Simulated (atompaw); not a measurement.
# Pseudopotential generation for Sb: PAW (atompaw), PBE

Aim: build the potential from the settings below, then test how well it stands in for the atom: scattering, ghost states and the plane-wave cutoff that it needs.

Method: atompaw 4.2.0.5, PBE, scalar-relativistic.

### Step 1. Settings

Typed settings, in words:

```json
{"element": "antimony (Sb, Z = 51)", "type": "PAW", "frozen core": "[Ar] 3d10", "valence charge": "23", "reference configuration": "4s2 4p6 4d10 5s2 5p3", "partial waves": "4s (bound): rc 0.90 bohr; 5s (bound): rc 1.34 bohr; 4p (bound): rc 1.18 bohr; 5p (bound): rc 1.34 bohr; 4d (bound): rc 1.34 bohr; 4d channel at -1.2 Ry: rc 1.34 bohr; 4f channel at 0.5 Ry: rc 1.34 bohr; 4f channel at 0.85 Ry: rc 1.34 bohr", "local potential": "troulliermartins scheme with l = 4 at 0 Ry, radius 1.22 bohr", "core correction": "smooth core density matched at 1.30 bohr", "augmentation charge": "besselshape compensation charge, radius 1.22 bohr; PAW radius 1.34 bohr; waves and projectors: custom polynom vanderbiltortho"}
```

### Step 2. Generating the potential

Contents of Sb.input:

```
Sb 51
GGA-PBE scalarrelativistic loggrid 1500 logderivrange -13 5 451
5 5 4 0 0 0
5 1 3
0 0 0
c
c
c
v
v
c
c
v
v
c
v
3
1.34 1.22 1.22 1.30
n
n
y
-1.2
n
y
0.5
y
0.85
n
custom polynom vanderbiltortho besselshape
4 0 troulliermartins
0.90
1.34
1.18
1.34
1.34
1.34
1.34
1.34
PWSCFOUT
UPFDX 0.0125d0 UPFXMIN -7.d0 UPFZMESH 51.d0
END
```

Started as:

```bash
$ atompaw < Sb.input > Sb.log
```

The output, the file Sb (summary file):

```text
 Completed calculations for Sb (AE)

 Exchange-correlation type: GGA, Perdew-Burke-Ernzerhof

 Radial integration grid is logarithmic 
 r0 =   1.7079462E-04 h =   8.7105254E-03   n =      1500 rmax =   8.0000000E+01

 Scalar relativistic calculation

 AEatom converged in  32 iterations
   nz     =  51.00
   delta  =       5.686923843717E-17

 All Electron Orbital energies:         
  n  l      occupancy      energy
  1  0      2.0000000E+00 -2.2274354E+03
  2  0      2.0000000E+00 -3.3894963E+02
  3  0      2.0000000E+00 -6.6452300E+01
  4  0      2.0000000E+00 -1.0939119E+01
  5  0      2.0000000E+00 -9.4305315E-01
  2  1      6.0000000E+00 -3.0428394E+02
  3  1      6.0000000E+00 -5.5153219E+01
  4  1      6.0000000E+00 -7.4812156E+00
  5  1      3.0000000E+00 -3.5485471E-01
  3  2      1.0000000E+01 -3.7915629E+01
  4  2      1.0000000E+01 -2.4627677E+00

 Total energy
   Total                    :   -12962.90175608616482

 ---
 Completed calculations for Sb (SC)

 Exchange-correlation type: GGA, Perdew-Burke-Ernzerhof

 Radial integration grid is logarithmic 
 r0 =   1.7079462E-04 h =   8.7105254E-03   n =      1500 rmax =   8.0000000E+01

 Scalar relativistic calculation

 SCatom converged in   4 iterations
   nz     =  51.00
   delta  =       3.353575800673E-16

 Valence Electron Orbital energies:         
  n  l      occupancy      energy
   4  0      2.0000000E+00 -1.0939119E+01
   5  0      2.0000000E+00 -9.4305315E-01
   4  1      6.0000000E+00 -7.4812156E+00
   5  1      3.0000000E+00 -3.5485471E-01
   4  2      1.0000000E+01 -2.4627677E+00

 Total energy
   Total                    :   -12962.90175608425852
   Valence                  :     -773.04108516803387

 PAW parameters: 
       lmax =            3
         rc =    1.3453650862090885     
        irc =         1031
   rc_shape =    1.2224253421240192     
    rc_vloc =    1.2224253421240192     
    rc_core =    1.3106595429868755     
   Vloc: Norm-conserving Troullier-Martins with l= 4;e=   0.0000E+00
   Projector type: polynomial pseudization + Vanderbilt ortho.
   Bessel compensation charge shape zeroed at   1.2224E+00

 Number of basis functions     8
 No.   n  nodes  l      Energy         Cp coeff         Occ
  1    4    3    0   -0.1093912E+02  0.3023155E+01  0.2000000E+01
  2    5    4    0   -0.9430532E+00  0.1316662E+02  0.2000000E+01
  3    4    2    1   -0.7481216E+01  0.8697252E+00  0.6000000E+01
  4    5    3    1   -0.3548547E+00  0.2023542E+02  0.3000000E+01
  5    4    1    2   -0.2462768E+01  0.1475457E+02  0.1000000E+02
  6  999    2    2   -0.1200000E+01  0.2295188E+01  0.0000000E+00
  7  999    0    3    0.5000000E+00 -0.3056336E+04  0.0000000E+00
  8  999    1    3    0.8500000E+00 -0.2611237E+04  0.0000000E+00

 Eigenvalues of overlap operator (in the basis of projectors):
    1        3.75077327E-01
    2        7.90436987E-01
    3        8.86970905E-01
    4        2.86502034E+00
    5        2.54141660E+01
    6        5.32149394E+02
    7        2.10926967E+03
    8        6.51656584E+05

 Orbital leakage outside PAW augmentation regions
   orb  is_core?  %out_of_sphere
   1 0    T           0.00
   2 0    T           0.00
   3 0    T           0.00
   4 0    F           3.38
   5 0    F          90.53
   2 1    T           0.00
   3 1    T           0.00
   4 1    F           6.54
   5 1    F          95.88
   3 2    T           0.00
   4 2    F          19.85

 Summary of PAW energies
   Total valence energy     :   -773.04133542486829
   Smooth energy            :    258.87208208083462
   One center               :  -1031.91341750570291
   Smooth kinetic           :    140.89673280725594
   Vloc energy              :    -23.91724123491212
   Smooth exch-corr         :    -34.25261043640271
   One-center xc            :   -305.95036848098397
```

Run time: 11 s. Hardware: 1 thread of Intel Xeon Platinum 8259CL at 2.50GHz, shared host.

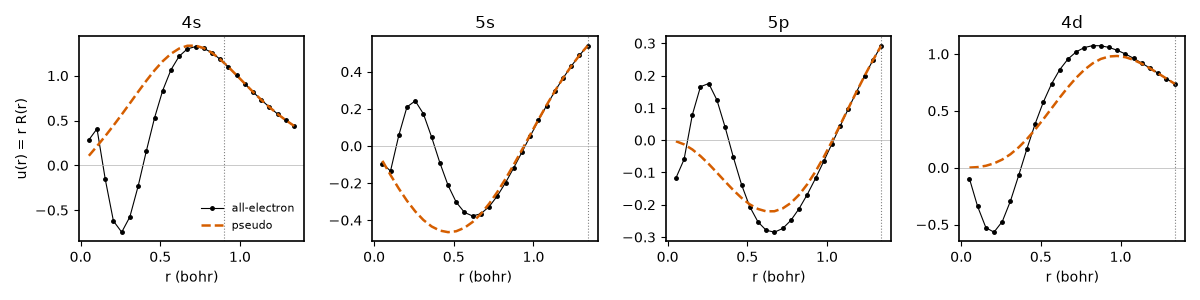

All-electron and pseudo partial waves (4s, 5s, 5p, 4d), with the matching radii dotted. The curves join 26 sampled radii, too few to resolve the innermost nodes.

### Step 3. Logarithmic derivatives

Taken from the files of the generation run. The phase is arctan(r·u′/u) with u = r·R, unwrapped, with energies in Ry. A pole is an energy at which the radial function vanishes at the test radius. The pseudo phase is shifted by a multiple of π to meet the all-electron one at the reference energy. Levels narrower than the energy grid can be missing from the poles. The last column is the largest difference on the grid between −1 and +1 Ry.

| channel | radius (bohr) | reference (Ry) | poles AE | poles PS | window around the reference with phases within 0.05 rad (Ry) | largest difference near zero (rad) |
| --- | --- | --- | --- | --- | --- | --- |
| s | 1.34 | -0.94 | -9.83 | -9.84 | below 3.2 | 0.002 |
| p | 1.34 | -0.35 | -5.87 | -5.87 | the whole range | 0.000 |
| d | 1.34 | -2.46 | 0.26 | 0.26 | the whole range | 0.000 |
| f | 1.34 | 0.50 | none | none | the whole range | 0.000 |

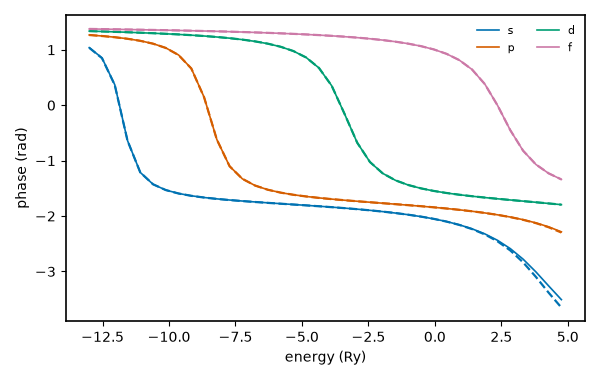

All-electron (solid) and pseudo (dashed) phases against energy.

### Step 4. Plane-wave convergence, by spherical Bessel functions

This step uses the generator's waves and projectors in a separate script. Basis: spherical Bessel functions vanishing at 20 bohr, q² up to the cutoff; potential fixed at the reference.

All-electron valence levels (Ry): 4s -10.9391, 5s -0.9431, 4p -7.4812, 5p -0.3549, 4d -2.4628. The lowest levels of each channel (Ry) by cutoff; the last column sums, over occupied levels, occupation times the distance from the level at 400 Ry. A positive value at high cutoff is not a bound level.

| cutoff (Ry) | s #1 | s #2 | p #1 | p #2 | d #1 | f #1 | Σ f·Δε (mRy) |
| --- | --- | --- | --- | --- | --- | --- | --- |
| 8 | -9.4927 | -0.6385 | -2.4549 | -0.0596 | -0.0790 | 0.1091 | 58383.7 |
| 21 | -10.7445 | -0.9290 | -6.0930 | -0.2831 | -1.3781 | 0.1091 | 19808.7 |
| 40 | -10.8080 | -0.9426 | -7.4483 | -0.3541 | -2.4214 | 0.1091 | 876.4 |
| 70 | -10.9307 | -0.9430 | -7.4794 | -0.3547 | -2.4600 | 0.1091 | 56.2 |
| 100 | -10.9364 | -0.9430 | -7.4811 | -0.3548 | -2.4625 | 0.1091 | 8.8 |
| 110 | -10.9367 | -0.9430 | -7.4811 | -0.3548 | -2.4626 | 0.1091 | 7.5 |
| 160 | -10.9389 | -0.9430 | -7.4812 | -0.3548 | -2.4628 | 0.1091 | 0.9 |
| 200 | -10.9390 | -0.9430 | -7.4812 | -0.3548 | -2.4628 | 0.1091 | 0.6 |
| 400 | -10.9391 | -0.9430 | -7.4812 | -0.3548 | -2.4628 | 0.1091 | 0.0 |

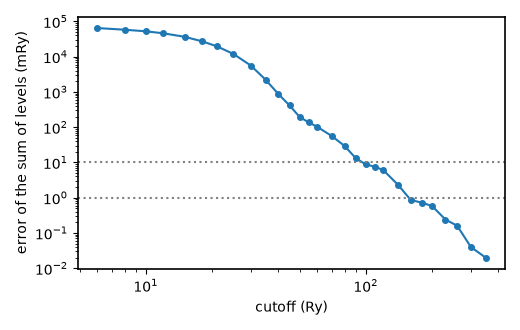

Occupation-weighted error of the valence levels against the cutoff; the dotted lines mark 10 and 1 mRy.

The sum stays within 10 mRy from 100 Ry and within 1 mRy from 160 Ry. The sum leaves out empty levels, which can need more. Ghost test: no level below the all-electron spectrum of its channel (s, p, d, f tested).

### Step 5. What came out

```
                                                quantity                                      value
               cutoffs for 10 and 1 mRy, occupied levels                          100 Ry and 160 Ry
                                            bound ghosts                                 none found
largest phase difference near zero energy, channels read                                  0.002 rad
         lowest eigenvalue of the overlap (Bessel basis)                                  0.364 (s)
        share of valence orbitals outside the PAW sphere  4s 3 %, 5s 91 %, 4p 7 %, 5p 96 %, 4d 20 %
                                                UPF file                                    written
```

The potential is hard: the looser tolerance needs 100 Ry. The slowest occupied level is 4s: taken alone it needs 140 Ry to come within 1 mRy, against 90 Ry for 4d. It is free of bound ghosts as far as tested. Near zero energy the phases of the channels with partial waves agree within 0.002 rad. These are tests on the free atom; a crystal test is still owed.
